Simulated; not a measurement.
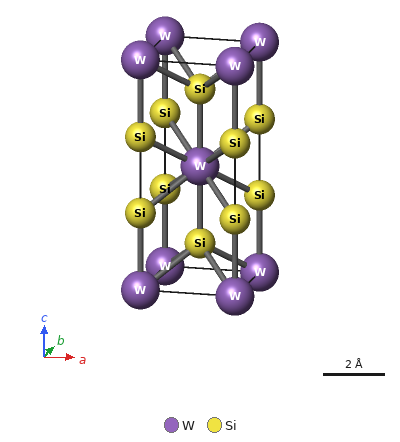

**Figure 1.** The structure (ball-and-stick view of the cell 2 times as large as that of the calculation, set on its symmetry axes, seen slightly off an axis). An atom can appear more than once, as a periodic image.

# Single-point calculation, with input and output: WSi2

- system: WSi2 (I4/mmm, 3 atoms in the cell)
- method: DFT, PBE, PAW with the program's default frozen-core files, scalar-relativistic, no spin polarisation

It belongs to a series of runs on one base structure; here: volume scaled by 1, to set the pressure.

Input:
```yaml
crystal:
  lattice:
    - [-1.6144406627, 1.6144406627, 3.9338054878]
    - [1.6144406627, -1.6144406627, 3.9338054878]
    - [1.6144406627, 1.6144406627, -3.9338054878]
  atoms:
    - { symbol: W, position: [0.0, 0.0, 0.0] }
    - { symbol: Si, position: [0.3345621392, 0.3345621392, 0.0] }
    - { symbol: Si, position: [-0.3345621392, -0.3345621392, 0.0] }
kpoints:
  mp_grid: { grid: [14, 14, 14] }
scf:
  occupations: { method: fermi_dirac, width: 0.05 }
hamiltonian:
  xc: pbe
  pseudopotentials: { kind: paw }
output:
  forces: true
  stress: true
  eigenvalues: true
```

Run on 2 threads of Arm Neoverse V2, 112 GiB of memory available, shared host.

Launched with:
```bash
dft run input.yaml --threads 2 --pin off --max-ram 5120MiB --backend cpu --events-out ev --progress --plain --runs-dir out
```

Log:
```
Engine: dft, aarch64-unknown-linux-gnu
Pseudopotentials: kind: paw
Pseudopotential: W, paw, valence charge 14, recommended cutoff 420 eV (normal), W.paw
Pseudopotential: Si, paw, valence charge 4, recommended cutoff 420 eV (normal), Si.paw
Functional definition: PBE
  parameter kappa = 0.804
  parameter beta = 0.06672455060314922
  exchange = pbe_x(kappa = kappa, mu = beta*pi^2/3)
  correlation = pbe_c(beta = beta)
Crystal: 3 atoms, lattice volume = 41.013 Å³
Basis set: ecut = 420 eV, 793 PW (Γ), exchange–correlation on 64×64×64 points (8 copies of the dense FFT grid, shifted against one another)
Bands: 15, of which v1, the nominal top of the filled ones, is band 11 counted from 1 (10 counted from 0)
Symmetry: 16 space group operations
Space group: I4/mmm (ITA 139), of the structure as read, at distance tolerance 3.4e-5 Å
k-points: 244 of 2744
Non-local potential: W, projectors of the file, l = 0: 3, l = 1: 2, l = 2: 2, l = 3: 1
Non-local potential: Si, projectors of the file, l = 0: 2, l = 1: 2, l = 2: 2
PAW form: soft (Blöchl's): semilocal exchange-correlation on the pseudo side does not see the compensation charge
PAW one-centre angular grid: W, 590 points (default); XC on 64 Gauss nodes
PAW one-centre angular grid: Si, 110 points (default); XC on 64 Gauss nodes
Initial density: superposition of atomic densities (neutral atoms: chi_scale 0, normalization atom), corrected by the library's trained network
Initial wavefunctions: pseudopotential atomic-orbital guess
Functional: x = pbe(κ = 0.804, μ = 0.2195149727645171), c = pbe(β = 0.06672455060314922)
SCF iter   1: F=—  HF=-11657.461258 eV  |F-HF|=—  |Δ(HF+E_count)|=         —  Δρ=3.37e-3  dr2=1.84e-3  ethr=1.77e-3  ⟨swp⟩=5.4  Hψ=21407  notcnv=0
preconditioner: auto → Kerker (q_TF=auto, 2.459 Å⁻¹)  [metal: Δε(μ)=0.037 eV  Ē_g=8.024 eV  σ=0.050 eV  W_gap=0.18  n_scr=10 (ndim 8)  ℏωp=21.7 eV  f_vac=0.000  D(μ)=0.24/eV (n_scr^D=0)]
SCF iter   2: F=—  HF=-11657.461641 eV  |F-HF|=—  |Δ(HF+E_count)|=   3.83e-4  Δρ=1.93e-3  dr2=7.10e-4  ethr=8.35e-6  ⟨swp⟩=1.1  Hψ=5664  notcnv=0
SCF iter   3: F=—  HF=-11657.461784 eV  |F-HF|=—  |Δ(HF+E_count)|=   1.44e-4  Δρ=2.00e-4  dr2=2.13e-5  ethr=3.23e-6  ⟨swp⟩=2.5  Hψ=5336  notcnv=0
SCF iter   4: F=—  HF=-11657.461785 eV  |F-HF|=—  |Δ(HF+E_count)|=   1.04e-6  Δρ=8.28e-5  dr2=1.91e-6  ethr=9.67e-8  ⟨swp⟩=2.5  Hψ=5137  notcnv=0
SCF iter   5: F=—  HF=-11657.461785 eV  |F-HF|=—  |Δ(HF+E_count)|=   7.37e-8  Δρ=1.34e-5  dr2=1.06e-7  ethr=8.70e-9  ⟨swp⟩=2.0  Hψ=5141  notcnv=0
SCF iter   6: F=-11657.461785 eV  HF=-11657.461785 eV  |F-HF|=1.35e-9  |Δ(HF+E_count)|=   1.14e-8  Δρ=2.62e-6  dr2=3.15e-9  ethr=4.55e-10  ⟨swp⟩=4.1  Hψ=11890  notcnv=0
SCF 1 converged in 6 iterations: F = -11657.461785 eV  dr2 = 3.15e-9
  greatest PAW one-centre occupation: 1.000 electrons in one spin orbital (limit 2), on the W atom at site 0 (counted from 0), in its partial waves of l = 0
```

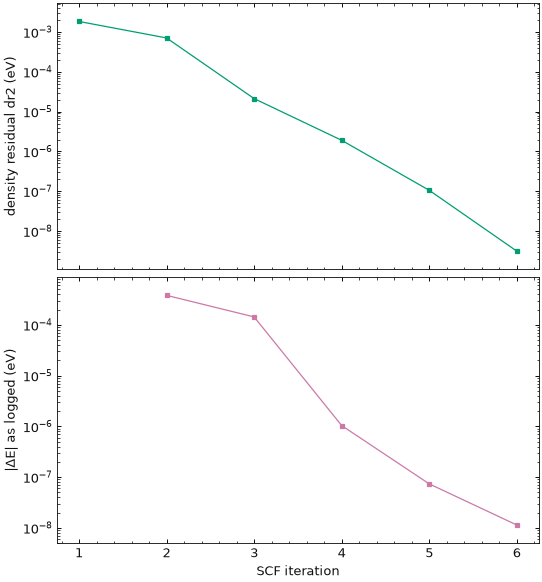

**Figure 2.** Convergence of the self-consistent field: density residual dr2 and size of the energy change against the SCF iteration. The residual falls at every step.

```
SCF converged after 6 iterations
Free energy (F): -11657.461785 eV
Harris-Foulkes:  -11657.461785 eV  (|F-HF|=1.35e-9)
Internal energy: -11657.459768 eV  (E = F + TS)
E sigma→0 (E₀):  -11657.460777 eV
Entropy (-TS):   -0.002017 eV (-0.672 meV/atom)
Fermi energy:    16.479474 eV
--- Per-component energies (eV) ---
  E_band       = -85.600207
  E_kinetic    = 540.152660
  E_local      = -955.944879  (includes V_loc(G=0)·N_el)
  E_nonlocal   = 50.494180
  E_hartree    = 374.133238
  E_xc         = -381.519541
  E_vxc        = -338.056385  (∫ρ·V_xc dr)
  E_paw        = -9588.250791  (= ΣΔE_a)
  E_vpaw       = -130.513588  (= ΣTr[D̂ρ^β])
  E_aug_tail   = -0.000070  (compensation charges beyond the density's cutoff)
  E_ewald      = -1696.524565
  E_smearing   = -0.002017  (= −TS)
  E_closure    = -0.000000  (closes the sum)
  Σ components = -11657.461785   (vs F -11657.461785, Δ=0.00e0)
--- Forces (eV/Å), atoms counted from 1 ---
  atom   1  W      0.00000000     0.00000000     0.00000000
  atom   2  Si     0.00000000     0.00000000     0.00331949
  atom   3  Si     0.00000000     0.00000000    -0.00331949
  max |Σ_I F_I| component: 1.18e-16 eV/Å
--- Stress (GPa, compression-positive) ---
        0.046265       0.000000       0.000000
        0.000000       0.046265       0.000000
       -0.000000       0.000000      -0.013187
  P = ⅓ Tr σ = 0.0264 GPa (0.264 kbar)
--- Band table (eV; the first three rows and the last of 244) ---
  k-point 0: bands = ["-57.3325", "-21.6219", "-21.6030", "-21.6030", "2.5203", "9.7197", "12.7221", "13.2256", "13.6712", "13.6712", "17.0817", "19.1356", "19.4590", "19.5198", "19.5198"]
  k-point 1: bands = ["-57.3318", "-21.6200", "-21.6130", "-21.6118", "2.6836", "9.8677", "12.2351", "13.2595", "13.2645", "14.1810", "16.2955", "18.9154", "19.6395", "19.6633", "19.9183"]
  k-point 2: bands = ["-57.3299", "-21.6402", "-21.6363", "-21.6146", "3.1614", "10.2648", "11.6098", "12.3872", "13.3722", "14.7079", "14.8088", "18.7834", "19.9232", "19.9628", "20.5755"]
  k-point 243: bands = ["-57.3324", "-21.6378", "-21.6042", "-21.6042", "4.7530", "5.5504", "12.7176", "13.9360", "15.6362", "15.6362", "15.9856", "15.9856", "17.2541", "20.9199", "21.2009"]
```

Results in brief:

| quantity | value |
| --- | --- |
| outcome | converged |
| space group (tolerance 0.01 Å) | I4/mmm (139) |
| electrons treated | 22 |
| free energy | −11657.4618 eV |
| Fermi energy | 16.479 eV |
| pressure | 0.03 GPa |
| largest force (length of the vector) | 0.003 eV/Å |
| wall time | 3.9 s (CPU time 7.5 s) |
| peak memory | 0.42 GiB |

Remarks:

Spin–orbit coupling is left out, which matters for W.
